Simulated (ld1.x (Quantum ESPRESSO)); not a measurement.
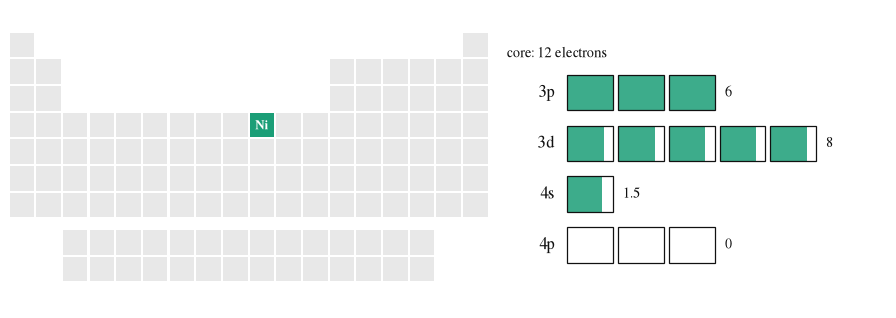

Figure 1. Left, the place of nickel in the periodic table; right, the valence shells of the reference configuration: a box for each of the 2l + 1 orbitals, shaded by the share of the shell that is filled, with the electron count at the right.

Pseudopotential generation for Ni

System: nickel (Ni, Z = 28), core [Ne] 3s2, reference valence 3p6 3d8 4s1.5 4p0 (an ion of charge +0.5), valence charge 16.
Method: PAW potential, PW91, scalar-relativistic, made with ld1.x (Quantum ESPRESSO) 7.5.

**The input**
```
 &input
   title='Ni', zed=28., rel=1, dft='PW91', iswitch=3,
   config='[Ar] 3d8 4s1.5 4p0',
   nld=3, rlderiv=1.95, eminld=-8.0, emaxld=5.0, deld=0.04
 /
 &inputp
   pseudotype=3, lpaw=.true., tm=.true., lloc=-2, rcloc=1.30,
   nlcc=.true., new_core_ps=.true.,
   which_augfun='PSQ', rmatch_augfun_nc=.true.,
   file_pseudopw='Ni.UPF', file_wfcaegen='ae.wfc', file_wfcncgen='nc.wfc', file_beta='beta', file_chi='chi', file_wfcusgen='us.wfc'
 /
6
4S  1  0   1.50   0.00  1.30  1.80  0.0
4S  1  0   0.00  -0.20  1.30  1.80  0.0
3P  2  1   6.00   0.00  1.10  1.55  0.0
4P  3  1   0.00   0.00  1.10  1.55  0.0
3D  3  2   8.00   0.00  1.00  1.25  0.0
3D  3  2   0.00   3.20  1.00  1.25  0.0
 &test
   configts(1)='3p6 3d8 4s1.5 4p0'
 /
```

**Input of the test run**
```
 &input
   title='Ni', zed=28., rel=1, dft='PW91', iswitch=2,
   config='[Ar] 3d8 4s1.5 4p0'
 /
 &test
   file_pseudo='Ni.UPF', nconf=8,
   configts(1)='3p6 3d8 4s1.5 4p0',
   configts(2)='3p6 3d8 4s2 4p0',
   configts(3)='3p6 3d8 4s1 4p0',
   configts(4)='3p6 3d8 4s0 4p0',
   configts(5)='3p6 3d9 4s1 4p0',
   configts(6)='3p6 3d6 4s0 4p0',
   configts(7)='3p6 3d7 4s2 4p1',
   configts(8)='3p6 3d7 4s2 4p0'
 /
```

Hardware: 1 CPU thread, shared host.

Run as:
```bash
ld1.x < Ni.in > Ni.out
```

**The program's output**
```
     Program LD1 v.7.5
     --------------------------- All-electron run ----------------------------

     Ni
     scalar relativistic calculation

     atomic number is 28.00
     dft =PW91   lsd =0 sic =0 latt =0  beta=0.20 tr2=1.0E-14
     Exchange-correlation= PW91
                           (   1   4   2   2   0   0   0)
     mesh =1195 r(mesh) =  98.77016 a.u. xmin = -7.00 dx = 0.01250
     1 Ry =  13.60569312 eV, c = 137.03599908

     n l     nl                  e(Ry)          e(Ha)          e(eV)
     1 0     1S 1( 2.00)      -604.0390      -302.0195     -8218.3694
     2 0     2S 1( 2.00)       -72.4950       -36.2475      -986.3444
     2 1     2P 1( 6.00)       -62.4288       -31.2144      -849.3872
     3 0     3S 1( 2.00)        -8.4832        -4.2416      -115.4200
     3 1     3P 1( 6.00)        -5.5717        -2.7859       -75.8070
     3 2     3D 1( 8.00)        -0.9771        -0.4885       -13.2939
     4 0     4S 1( 1.50)        -0.6871        -0.3436        -9.3491
     4 1     4P 1( 0.00)        -0.3149        -0.1574        -4.2839

     final scf error:  8.1E-15 reached in  28 iterations

     Etot =   -3041.570607 Ry,   -1520.785304 Ha,  -41382.676294 eV

     Ekin =    3083.766507 Ry,    1541.883253 Ha,   41956.780754 eV
     Encl =   -7290.827555 Ry,   -3645.413777 Ha,  -99196.762322 eV
     Eh   =    1292.542237 Ry,     646.271119 Ha,   17585.933029 eV
     Exc  =    -127.051797 Ry,     -63.525898 Ha,   -1728.627756 eV

     normalization and overlap integrals

     s(1S/1S) =  1.000000  <r> =   0.0541  <r2> =    0.0039  r(max) =   0.0353
     s(2S/2S) =  1.000000  <r> =   0.2449  <r2> =    0.0708  r(max) =   0.2055
     s(2P/2P) =  1.000000  <r> =   0.2153  <r2> =    0.0569  r(max) =   0.1641
     s(3S/3S) =  1.000000  <r> =   0.7402  <r2> =    0.6331  r(max) =   0.6410
     s(3P/3P) =  1.000000  <r> =   0.7786  <r2> =    0.7163  r(max) =   0.6491
     s(3D/3D) =  1.000000  <r> =   1.0010  <r2> =    1.3471  r(max) =   0.6331
     s(4S/4S) =  1.000000  <r> =   2.6555  <r2> =    8.1742  r(max) =   2.1821
     s(4P/4P) =  1.000000  <r> =   3.6651  <r2> =   15.8111  r(max) =   2.8728

     ------------------------ End of All-electron run ------------------------

     --------------------- Generating PAW atomic setup --------------------

      Generating local potential from pseudized AE potential:
      Matching radius rcloc =   1.3000
      Enforcing V''(0)=0 (lloc=-2)

      Local pseudo, rcloc= 1.307 Estimated cut-off energy=    18.66 Ry

      Computing core charge for nlcc:

       r > 0.35 : true rho core
      Core charge pseudized with two Bessel functions
      Integrated core pseudo-charge :   9.15
      Wfc-us  4S rcutus= 1.809  Estimated cut-off energy=    12.74 Ry
      Wfc-us  4S rcutus= 1.809  Estimated cut-off energy=    13.31 Ry
      Wfc-us  3P rcutus= 1.557  Estimated cut-off energy=    35.78 Ry
      Wfc-us  4P rcutus= 1.557  Estimated cut-off energy=    67.98 Ry
      Wfc-us  3D rcutus= 1.243  Estimated cut-off energy=    74.70 Ry
      Wfc-us  3D rcutus= 1.243  Estimated cut-off energy=   133.95 Ry

     Required augmentation: PSQ   radius:    1.800000

     Q pseudized with Bessel functions
     Expected ecutrho=     428.2003 due to l1=  2   l2=  2

     Estimated PAW energy = -349.049238 Ryd

     The PAW screened D coefficients
     0.43386     0.51259     0.00000     0.00000     0.00000     0.00000
     0.51259     0.60516     0.00000     0.00000     0.00000     0.00000
     0.00000     0.00000    -5.29024    -0.69273     0.00000     0.00000
     0.00000     0.00000    -0.69273    -1.53161     0.00000     0.00000
     0.00000     0.00000     0.00000     0.00000    -3.31805    -3.18685
     0.00000     0.00000     0.00000     0.00000    -3.18685    -7.08134

     The PAW descreened D coefficients (US)
     0.61299     0.70104     0.00000     0.00000     0.00000     0.00000
     0.70104     0.80174     0.00000     0.00000     0.00000     0.00000
     0.00000     0.00000    -0.18392    -1.43625     0.00000     0.00000
     0.00000     0.00000    -1.43625    -4.00186     0.00000     0.00000
     0.00000     0.00000     0.00000     0.00000    -0.35986    -2.00132
     0.00000     0.00000     0.00000     0.00000    -2.00132    -7.55209

     ------------------- End of pseudopotential generation -------------------

     --------------------------- All-electron run ----------------------------

     Ni
     scalar relativistic calculation

     atomic number is 28.00
     dft = SLA  PW   GGX  GGC   lsd =0 sic =0 latt =0  beta=0.20 tr2=1.0E-14
     Exchange-correlation=  SLA  PW   GGX  GGC
                           (   1   4   2   2   0   0   0)
     mesh =1195 r(mesh) =  98.77016 a.u. xmin = -7.00 dx = 0.01250
     1 Ry =  13.60569312 eV, c = 137.03599908

     n l     nl                  e(Ry)          e(Ha)          e(eV)
     1 0     1S 1( 2.00)      -604.0390      -302.0195     -8218.3694
     2 0     2S 1( 2.00)       -72.4950       -36.2475      -986.3444
     2 1     2P 1( 6.00)       -62.4288       -31.2144      -849.3872
     3 0     3S 1( 2.00)        -8.4832        -4.2416      -115.4200
     3 1     3P 1( 6.00)        -5.5717        -2.7859       -75.8070
     3 2     3D 1( 8.00)        -0.9771        -0.4885       -13.2939
     4 0     4S 1( 1.50)        -0.6871        -0.3436        -9.3491
     4 1     4P 1( 0.00)        -0.3149        -0.1574        -4.2839

     final scf error:  8.1E-15 reached in  28 iterations

     Etot =   -3041.570607 Ry,   -1520.785304 Ha,  -41382.676294 eV

     Ekin =    3083.766507 Ry,    1541.883253 Ha,   41956.780754 eV
     Encl =   -7290.827555 Ry,   -3645.413777 Ha,  -99196.762322 eV
     Eh   =    1292.542237 Ry,     646.271119 Ha,   17585.933029 eV
     Exc  =    -127.051797 Ry,     -63.525898 Ha,   -1728.627756 eV

     normalization and overlap integrals

     s(1S/1S) =  1.000000  <r> =   0.0541  <r2> =    0.0039  r(max) =   0.0353
     s(2S/2S) =  1.000000  <r> =   0.2449  <r2> =    0.0708  r(max) =   0.2055
     s(2P/2P) =  1.000000  <r> =   0.2153  <r2> =    0.0569  r(max) =   0.1641
     s(3S/3S) =  1.000000  <r> =   0.7402  <r2> =    0.6331  r(max) =   0.6410
     s(3P/3P) =  1.000000  <r> =   0.7786  <r2> =    0.7163  r(max) =   0.6491
     s(3D/3D) =  1.000000  <r> =   1.0010  <r2> =    1.3471  r(max) =   0.6331
     s(4S/4S) =  1.000000  <r> =   2.6555  <r2> =    8.1742  r(max) =   2.1821
     s(4P/4P) =  1.000000  <r> =   3.6651  <r2> =   15.8111  r(max) =   2.8728

     ------------------------ End of All-electron run ------------------------

     Computing logarithmic derivative in   1.96220
     Computing logarithmic derivative in   1.96220
     Computing the partial wave expansion
     R is outside the sphere for l=    0 j= 0.00
     R is outside the sphere for l=    0 j= 0.00
     R is outside the sphere for l=    1 j= 0.00
     R is outside the sphere for l=    1 j= 0.00
     R is outside the sphere for l=    2 j= 0.00
     R is outside the sphere for l=    2 j= 0.00

     ---------------------- Testing the pseudopotential ----------------------

     Ni
     scalar relativistic calculation

     atomic number is 28.00   valence charge is 16.00
     dft = SLA  PW   GGX  GGC   lsd =0 sic =0 latt =0  beta=0.20 tr2=1.0E-14
     mesh =1195 r(mesh) =  98.77016 xmin = -7.00 dx = 0.01250

     n l     nl             e AE (Ry)        e PS (Ry)    De AE-PS (Ry)
     2 1     3P   1( 6.00)       -5.57171       -5.57172        0.00001
     3 2     3D   1( 8.00)       -0.97708       -0.97709        0.00001
     1 0     4S   1( 1.50)       -0.68714       -0.68715        0.00000
     3 1     4P   1( 0.00)       -0.31486       -0.31486       -0.00000

     eps = 6.0E-15  iter =  4

     Etot =   -3041.570607 Ry,   -1520.785304 Ha,  -41382.676294 eV
     Etotps =  -349.049270 Ry,    -174.524635 Ha,   -4749.057250 eV

     Ekin =     316.610382 Ry,     158.305191 Ha,    4307.703699 eV
     Encl =    -759.509833 Ry,    -379.754916 Ha,  -10333.657709 eV
     Ehrt =     220.901967 Ry,     110.450983 Ha,    3005.524367 eV
     Ecxc =    -127.051786 Ry,     -63.525893 Ha,   -1728.627606 eV
     (Ecc =     -43.795869 Ry,     -21.897934 Ha,    -595.873150 eV)

     ---------------------- End of pseudopotential test ----------------------
```

**Output of the test run (extracts)**
```
     ---------------------- Testing the pseudopotential ----------------------

     Ni
     scalar relativistic calculation

     atomic number is 28.00   valence charge is 16.00
     dft =SLA  PW   GGX  GGC   lsd =0 sic =0 latt =0  beta=0.20 tr2=1.0E-14
     mesh =1195 r(mesh) =  98.77016 xmin = -7.00 dx = 0.01250

     n l     nl             e AE (Ry)        e PS (Ry)    De AE-PS (Ry)
     2 1     3P   1( 6.00)       -5.57171       -5.57172        0.00001
     3 2     3D   1( 8.00)       -0.97708       -0.97709        0.00001
     1 0     4S   1( 1.50)       -0.68714       -0.68715        0.00000
     3 1     4P   1( 0.00)       -0.31486       -0.31486       -0.00000

     eps = 6.0E-15  iter =  4

     Etot =   -3041.570607 Ry,   -1520.785304 Ha,  -41382.676294 eV
     Etotps =  -349.049270 Ry,    -174.524635 Ha,   -4749.057250 eV

     Ekin =     316.610382 Ry,     158.305191 Ha,    4307.703699 eV
     Encl =    -759.509833 Ry,    -379.754916 Ha,  -10333.657709 eV
     Ehrt =     220.901967 Ry,     110.450983 Ha,    3005.524367 eV
     Ecxc =    -127.051786 Ry,     -63.525893 Ha,   -1728.627606 eV
     (Ecc =     -43.795869 Ry,     -21.897934 Ha,    -595.873150 eV)

     ---------------------- End of pseudopotential test ----------------------
```

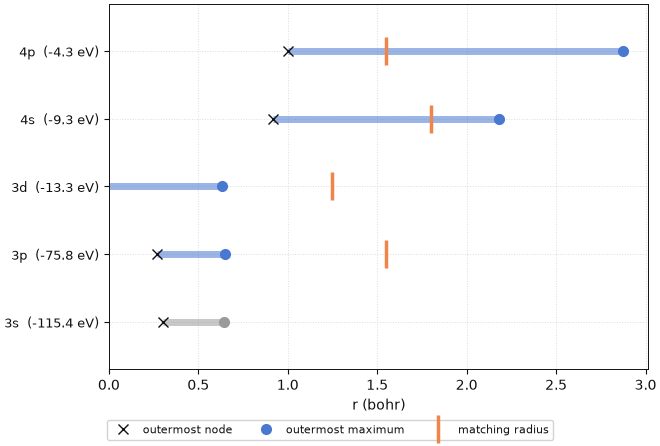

Figure 2. Outer shells of the all-electron reference atom: each bar runs from the outermost node (or the nucleus) to the outermost maximum of u(r); the tick is the radius chosen for the pseudo-wave. Shells without a tick have no pseudo-wave of their own. Levels, nodes and maxima are from ld1.x, scalar-relativistic.

- Radii against the shells: 3p: 1.55 bohr, outside the maximum; 3d: 1.25 bohr, outside the maximum; 4s: 1.80 bohr, between node and maximum; 4p: 1.55 bohr, between node and maximum.

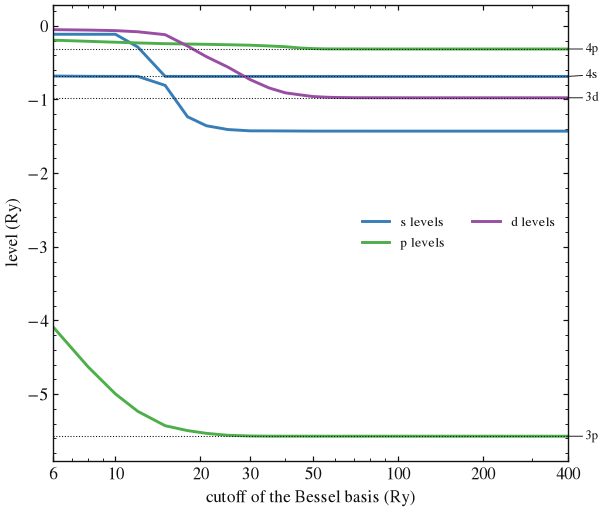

Figure 3. The pseudo-atom Hamiltonian at the reference potential is diagonalised in spherical Bessel functions (20 bohr box) up to the cutoff. Curves: the lowest levels of each channel that holds a bound state. Dotted lines: the all-electron valence levels.

- Ghost states: ghost state below the valence levels: s at -19.5 eV. A ghost is a state of the pseudo-atom that lies below a valence level of its channel, or is bound in a channel without one, and matches no all-electron valence level; bound levels above the valence ones can be real empty states. In Ry: s -1.43.
- All-electron valence levels: 4s: -0.69 Ry; 3p: -5.6 Ry; 4p: -0.31 Ry; 3d: -0.98 Ry.
- Onset of the ghost: the lowest s curve lies clearly below the lowest valence level of its channel from about 15 Ry on and ends at -1.43 Ry.

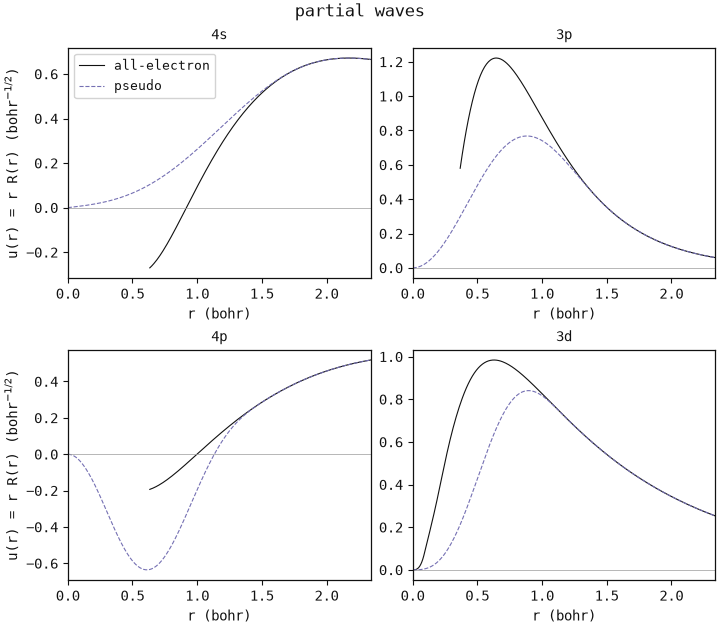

Figure 4. All-electron valence functions (solid) with their pseudo partners (dashed). The innermost oscillations of some all-electron curves aren't drawn. Reference configuration 3p6 3d8 4s1.5 4p0.

- Matching radii: 4s at 1.80 bohr; 3p at 1.55 bohr; 4p at 1.55 bohr; 3d at 1.25 bohr. The curves merge smoothly, so the plot gives these only roughly.
- Nodes of the pseudo-waves: 4s has no node; 3p has no node; 4p has a node at about 1.1 bohr; 3d has no node. A node in 4p is allowed, since a lower shell of the same l is also in the valence. The potential isn't sound: its ghost test gives ghost state below the valence levels: s at -19.5 eV.

**Results in brief**

- outcome: generated, with a ghost state
- cutoffs needed: 70 Ry and 140 Ry (the cutoffs, on a coarse ladder, from which the occupation-weighted sum of valence levels, in a spherical-Bessel basis at the reference potential, stays within 10 and 1 mRy of its value at 400 Ry); ghost states and empty shells don't enter this sum
- ghost test: ghost state below the valence levels: s at -19.5 eV (spherical-Bessel basis up to 400 Ry, 20 bohr box)
- configuration tests: test run stopped at test 1 of 7 (negative rho)
- lowest eigenvalue of the overlap operator S in a Bessel basis (separate test): 0.086 (p channel)
- density cutoff estimated by the generator: 428 Ry
- range over which the phases arctan(r u′/u) at the test radius agree within 0.05 rad (a looser test near the poles than one of phase shifts): p: over the whole range computed; d: over the whole range computed; s: not judged, the stored energies step over a narrow level
- wall time: 0.76 s

**Remarks**

The potential has a bound ghost state, so it can't be used as it stands.
